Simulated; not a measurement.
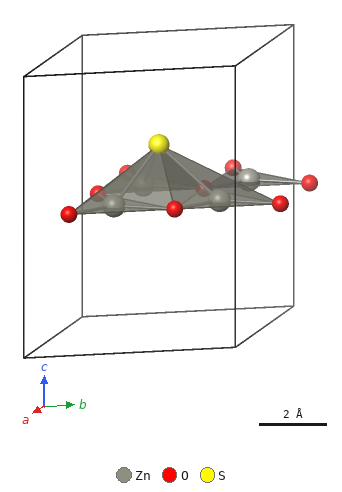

*The input geometry (polyhedral view of the cell of the calculation, with the vacuum cut short, seen slightly off an axis; polyhedra are completed across the faces of the cell). An atom can appear more than once, as a periodic image.*

# Zn$_{4}$SO$_{4}$: geometry relaxation (part 1 of 3)

Zn$_{4}$SO$_{4}$ (slab, 9 atoms in the cell), computed with DFT PBE+D3(BJ), scalar-relativistic, plane waves, PAW, PAW set soft_1, spin-polarised.

The input holds or restrains some coordinates. Forces given for the steps count only the free coordinates. Figures and captions count atoms from 1; the log counts them from 0 in places.

### The input
```yaml
crystal:
  lattice:
    - [6.5437015312, 0.0, 0.0]
    - [-3.2718507656, 5.6670117608, 0.0]
    - [0.0, 0.0, 15.5]
  atoms:
    - { symbol: Zn, position: [0.1666666667, 0.3333333333, 0.2580645161] }
    - { symbol: Zn, position: [0.1666666667, 0.8333333333, 0.2580645161] }
    - { symbol: Zn, position: [0.6666666667, 0.3333333333, 0.2580645161] }
    - { symbol: Zn, position: [0.6666666667, 0.8333333333, 0.2580645161] }
    - { symbol: O, position: [0.3333333333, 0.1666666667, 0.2580645161] }
    - { symbol: O, position: [0.3333333333, 0.6666666667, 0.2580645161] }
    - { symbol: O, position: [0.8333333333, 0.1666666667, 0.2580645161] }
    - { symbol: O, position: [0.8333333333, 0.6666666667, 0.2580645161] }
    - { symbol: S, position: [0.5, 0.5, 0.3612494588], spin: 2.0 }
basis:
  ecutwfc: 420
kpoints:
  mp_grid: { grid: [6, 6, 1] }
hamiltonian:
  xc: pbe
  pseudopotentials: { kind: paw, paw: { folder: soft_1 } }
  dispersion: d3bj
scf:
  occupations: { method: gaussian, width: 0.05 }
output:
  forces: true
  eigenvalues: true
  populations: true
magnetization:
  spin_polarized: true
relax:
  adjacent_minimum: "off"
  f_tol: 0.025
  max_steps: 16
  constraints: [{ sites: [0, 1, 2, 3, 4, 5, 6, 7] }, { sites: [8], fix: xy }]
efield:
  axis: 3
  dipole_correction: true
  ramp_width: 0.04
```

Hardware: 4 threads of Intel Xeon @ 2.50GHz (Skylake/Cascade Lake), 189 GiB of memory available, shared host.

Launched with:
```bash
dft run input.yaml --threads 4 --pin off --max-ram 12288MiB --backend cpu --events-out ev --progress --plain --runs-dir out
```

### Log
```
Engine: dft, x86_64-unknown-linux-gnu
Pseudopotentials: kind: paw
Pseudopotential: Zn, paw, valence charge 12, recommended cutoff 420 eV (normal), [file]
Pseudopotential: O, paw, valence charge 6, recommended cutoff 420 eV (normal), [file]
Pseudopotential: S, paw, valence charge 6, recommended cutoff 420 eV (normal), [file]
Functional definition: PBE
  parameter kappa = 0.804
  parameter beta = 0.06672455060314922
  exchange = pbe_x(kappa = kappa, mu = beta*pi^2/3)
  correlation = pbe_c(beta = beta)
Crystal: 9 atoms, lattice volume = 574.790 Å³
Basis set: ecut = 420 eV, 11127 PW (Γ), exchange–correlation on 90×90×216 points (8 copies of the dense FFT grid, shifted against one another)
Bands: 49, of which v1, the nominal top of the filled ones, is band 39 counted from 1 (38 counted from 0)
Symmetry: 6 space group operations
k-points: 7 of 36 (time reversal used)
Non-local potential: Zn, projectors of the file, l = 0: 2, l = 1: 2, l = 2: 3, l = 3: 1
Non-local potential: O, projectors of the file, l = 0: 2, l = 1: 2, l = 2: 1
Non-local potential: S, projectors of the file, l = 0: 2, l = 1: 2, l = 2: 1
PAW form: soft (Blöchl's): semilocal exchange-correlation on the pseudo side does not see the compensation charge
PAW one-centre angular grid: Zn, 590 points (default); XC on 64 Gauss nodes
PAW one-centre angular grid: O, 110 points (default); XC on 64 Gauss nodes
PAW one-centre angular grid: S, 110 points (default); XC on 64 Gauss nodes
Initial density: superposition of atomic densities (neutral atoms: chi_scale 0, normalization atom)
Starting moments: Σ|m| = 2 μB on 1 of 9 sites
Initial wavefunctions: pseudopotential atomic-orbital guess
Functional: x = pbe(κ = 0.804, μ = 0.2195149727645171), c = pbe(β = 0.06672455060314922)
SCF iter   1: F=—  HF=-16452.944058 eV  |F-HF|=—  |Δ(HF+E_count)|=         —  Δρ=3.61e-2 (↑3.61e-2 ↓3.24e-2)  dr2=3.03e1  dr2_m=9.23e-2  M=2.000 μB ∫|m|=2.025 μB  β_m=0.30  ethr=3.10e-3  p=-0.000 e·Å  D=-5.14e-6 V/Å  ΔV_dip=0.00 eV  dr2_dipole=6.67e-5  V_vac-E_F(+/−)=6.44/6.44 eV  ⟨swp⟩=9.7  Hψ=3629  notcnv=0  defer=12
efield: sawtooth ramp at fractional position 0.7897 (placed from the atoms, in the widest stretch of the axis that holds none; the zero of the levels goes with the place), width 0.0400; the density the first Hamiltonian is built on has a dipole p = -0.000 e·Å; the dipole correction subtracts the counter field D = -5.14e-6 V/Å, which shifts the + side's vacuum level by +0.00 eV against the − side's; the planar-averaged density in the ramp window peaks in size at 6.0e-6 e/Å³
preconditioner: auto → Resta (q_TF=auto, 1.956 Å⁻¹)  ε∞=2.5  [insulator: Δε(μ)=0.115 eV  Ē_g=11.347 eV  σ=0.050 eV  W_gap=0.89  n_scr=56 (ndim 8)  ℏωp=13.7 eV  f_vac=0.707  D(μ)=1.93/eV (n_scr^D=2)  ε∞_Penn≈2.5  vacuum switching on, ρ_ref=9.3e-3 e/Å³]
spin=Collinear: Resta preconditioning applied to the charge; magnetization (m = ρ↑ − ρ↓) channel mixes plain (no charge-response kernel on spin).
SCF iter   2: F=—  HF=-16445.646803 eV  |F-HF|=—  |Δ(HF+E_count)|=    7.30e0  Δρ=1.11e-2 (↑1.11e-2 ↓1.08e-2)  dr2=2.37e0  dr2_m=1.78e-1  M=2.000 μB ∫|m|=2.036 μB  β_m=0.30  ethr=3.10e-3  p=-0.010 e·Å  D=-3.21e-3 V/Å  ΔV_dip=0.05 eV  dr2_dipole=4.03e-2  V_vac-E_F(+/−)=5.77/5.72 eV  ⟨swp⟩=3.9  Hψ=1563  notcnv=0  defer=46  κ⁻¹=1.0e0(r=1)
SCF iter   3: F=—  HF=-16445.191646 eV  |F-HF|=—  |Δ(HF+E_count)|=   4.55e-1  Δρ=9.02e-3 (↑7.15e-3 ↓9.02e-3)  dr2=6.42e-1  dr2_m=1.08e-1  M=2.000 μB ∫|m|=2.058 μB  β_m=0.30  ethr=3.04e-3  p=-0.108 e·Å  D=-3.41e-2 V/Å  ΔV_dip=0.53 eV  dr2_dipole=8.17e-3  V_vac-E_F(+/−)=5.53/5.00 eV  ⟨swp⟩=2.6  Hψ=1100  notcnv=0  defer=53  κ⁻¹=1.7e-2(r=2)
SCF iter   4: F=—  HF=-16445.096210 eV  |F-HF|=—  |Δ(HF+E_count)|=   9.54e-2  Δρ=4.28e-3 (↑4.02e-3 ↓4.28e-3)  dr2=1.25e-1  dr2_m=5.19e-2  M=2.000 μB ∫|m|=2.074 μB  β_m=1.00  ethr=8.24e-4  p=-0.189 e·Å  D=-5.94e-2 V/Å  ΔV_dip=0.92 eV  dr2_dipole=8.40e-4  V_vac-E_F(+/−)=5.39/4.47 eV  ⟨swp⟩=3.6  Hψ=1055  notcnv=0  defer=53  κ⁻¹=1.8e-3(r=3)
SCF iter   5: F=—  HF=-16445.120323 eV  |F-HF|=—  |Δ(HF+E_count)|=   2.41e-2  Δρ=2.27e-3 (↑1.10e-3 ↓2.27e-3)  dr2=2.78e-2  dr2_m=6.95e-3  M=2.000 μB ∫|m|=2.103 μB  β_m=0.30  ethr=1.61e-4  p=-0.188 e·Å  D=-5.92e-2 V/Å  ΔV_dip=0.92 eV  dr2_dipole=6.57e-4  V_vac-E_F(+/−)=5.34/4.42 eV  ⟨swp⟩=3.2  Hψ=1416  notcnv=0  defer=55  κ⁻¹=9.9e-4(r=4)
SCF iter   6: F=—  HF=-16445.127491 eV  |F-HF|=—  |Δ(HF+E_count)|=   7.17e-3  Δρ=1.10e-3 (↑1.10e-3 ↓6.85e-4)  dr2=5.76e-3  dr2_m=2.92e-3  M=2.000 μB ∫|m|=2.111 μB  β_m=1.00  ethr=3.56e-5  p=-0.206 e·Å  D=-6.50e-2 V/Å  ΔV_dip=1.01 eV  dr2_dipole=3.85e-5  V_vac-E_F(+/−)=5.34/4.34 eV  ⟨swp⟩=2.1  Hψ=1226  notcnv=0  defer=55  κ⁻¹=6.7e-5(r=5)
SCF iter   7: F=—  HF=-16445.130800 eV  |F-HF|=—  |Δ(HF+E_count)|=   3.31e-3  Δρ=4.48e-4 (↑4.48e-4 ↓4.47e-4)  dr2=1.58e-3  dr2_m=4.95e-4  M=2.000 μB ∫|m|=2.123 μB  β_m=0.30  ethr=7.38e-6  p=-0.207 e·Å  D=-6.50e-2 V/Å  ΔV_dip=1.01 eV  dr2_dipole=3.71e-5  V_vac-E_F(+/−)=5.34/4.33 eV  ⟨swp⟩=1.7  Hψ=1051  notcnv=0  defer=55  κ⁻¹=1.3e-5(r=6)
SCF iter   8: F=—  HF=-16445.133311 eV  |F-HF|=—  |Δ(HF+E_count)|=   2.51e-3  Δρ=2.77e-4 (↑2.77e-4 ↓2.20e-4)  dr2=1.08e-4  dr2_m=2.93e-4  M=2.000 μB ∫|m|=2.126 μB  β_m=1.00  ethr=2.02e-6  p=-0.216 e·Å  D=-6.80e-2 V/Å  ΔV_dip=1.05 eV  dr2_dipole=8.34e-6  V_vac-E_F(+/−)=5.34/4.29 eV  ⟨swp⟩=2.4  Hψ=1197  notcnv=0  defer=55  κ⁻¹=2.0e-7(r=7)
SCF iter   9: F=—  HF=-16445.134248 eV  |F-HF|=—  |Δ(HF+E_count)|=   9.37e-4  Δρ=1.53e-4 (↑8.71e-5 ↓1.53e-4)  dr2=1.00e-4  dr2_m=6.12e-5  M=2.000 μB ∫|m|=2.132 μB  β_m=0.30  ethr=1.38e-7  p=-0.214 e·Å  D=-6.74e-2 V/Å  ΔV_dip=1.05 eV  dr2_dipole=4.08e-6  V_vac-E_F(+/−)=5.34/4.29 eV  ⟨swp⟩=2.0  Hψ=1198  notcnv=0  defer=55  κ⁻¹=1.9e-7(r=8)
SCF iter  10: F=—  HF=-16445.134995 eV  |F-HF|=—  |Δ(HF+E_count)|=   7.46e-4  Δρ=1.04e-4 (↑8.76e-5 ↓1.04e-4)  dr2=1.02e-5  dr2_m=4.46e-5  M=2.000 μB ∫|m|=2.135 μB  β_m=1.20  ethr=1.28e-7  p=-0.216 e·Å  D=-6.78e-2 V/Å  ΔV_dip=1.05 eV  dr2_dipole=7.22e-10  V_vac-E_F(+/−)=5.34/4.28 eV  ⟨swp⟩=2.0  Hψ=1179  notcnv=0  defer=55
Mixer restart at iter 10: flushing history
spin-set hold released at iteration 10 (site moments contracting): the magnetisation degrees of freedom join the quasi-Newton model from the next iteration; the mixer history was flushed
SCF iter  11: F=—  HF=-16445.135305 eV  |F-HF|=—  |Δ(HF+E_count)|=   3.10e-4  Δρ=4.35e-5 (↑2.48e-5 ↓4.35e-5)  dr2=1.09e-5  dr2_m=3.71e-6  M=2.000 μB ∫|m|=2.138 μB  β_m=1.20  ethr=1.31e-8  p=-0.215 e·Å  D=-6.78e-2 V/Å  ΔV_dip=1.05 eV  dr2_dipole=3.92e-7  V_vac-E_F(+/−)=5.34/4.28 eV  ⟨swp⟩=17.4  Hψ=4048  notcnv=0  κ⁻¹=1.0e0(r=1)
density mixer auto → broyden: gapped, with many states about μ (density of states about μ 0.58 of a free-electron gas's, 56 screened modes)
SCF iter  12: F=—  HF=-16445.135566 eV  |F-HF|=—  |Δ(HF+E_count)|=   2.61e-4  Δρ=1.95e-5 (↑1.95e-5 ↓1.87e-5)  dr2=3.47e-6  dr2_m=6.19e-7  M=2.000 μB ∫|m|=2.140 μB  β_m=1.20  ethr=1.31e-8  p=-0.216 e·Å  D=-6.79e-2 V/Å  ΔV_dip=1.05 eV  dr2_dipole=8.29e-8  V_vac-E_F(+/−)=5.34/4.28 eV  ⟨swp⟩=7.6  Hψ=2937  notcnv=0  κ⁻¹=1.5e-1(r=2)
SCF iter  13: F=—  HF=-16445.135749 eV  |F-HF|=—  |Δ(HF+E_count)|=   1.83e-4  Δρ=1.20e-5 (↑1.12e-5 ↓1.20e-5)  dr2=1.19e-6  dr2_m=2.35e-7  M=2.000 μB ∫|m|=2.142 μB  β_m=1.20  ethr=4.45e-9  p=-0.216 e·Å  D=-6.80e-2 V/Å  ΔV_dip=1.05 eV  dr2_dipole=9.94e-9  V_vac-E_F(+/−)=5.33/4.28 eV  ⟨swp⟩=7.8  Hψ=2968  notcnv=0  κ⁻¹=1.4e-2(r=3)
SCF iter  14: F=-16445.135826 eV  HF=-16445.135825 eV  |F-HF|=7.02e-7  |Δ(HF+E_count)|=   7.68e-5  Δρ=4.56e-6 (↑3.82e-6 ↓4.56e-6)  dr2=2.64e-7  dr2_m=6.29e-9  M=2.000 μB ∫|m|=2.144 μB  ethr=1.52e-9  p=-0.216 e·Å  D=-6.80e-2 V/Å  ΔV_dip=1.05 eV  dr2_dipole=2.02e-9  V_vac-E_F(+/−)=5.33/4.28 eV  ⟨swp⟩=8.9  Hψ=3009  notcnv=0
SCF 1 converged in 14 iterations: F = -16445.135826 eV  dr2 = 2.64e-7
  greatest PAW one-centre occupation: 0.989 electrons in one spin orbital (limit 2), on the Zn atom at site 1 (counted from 0), in its partial waves of l = 2
relax step   1: F+E_penalty+E_count = -16445.13582620 eV  Δ(F+E_penalty+E_count) = +0.000e0 eV  max|allowed force component| = 2.457e0 eV/Å  Δτ_max = 0.0000 Å  (14 SCF iters, dr2 threshold 1.56e-5 eV, accepted)
Initial density: handed on by an earlier stage of this run
Starting moments: Σ|m| = 2 μB on 1 of 9 sites; this step starts from the density that it was given
Initial wavefunctions: those handed on with the density
iter 1 solved again at ethr=3.04e-5 eV; its pass at ethr=3.10e-3 eV (dr2=2.37e-2 eV) is discarded
```

The PBE+D3(BJ) relaxation behind this (9 atoms in its input) took 98 s of wall time on 4 threads of Intel Xeon at 2.5 GHz (Skylake/Cascade Lake). The machine was shared, so the time is rough. The program was a development build.
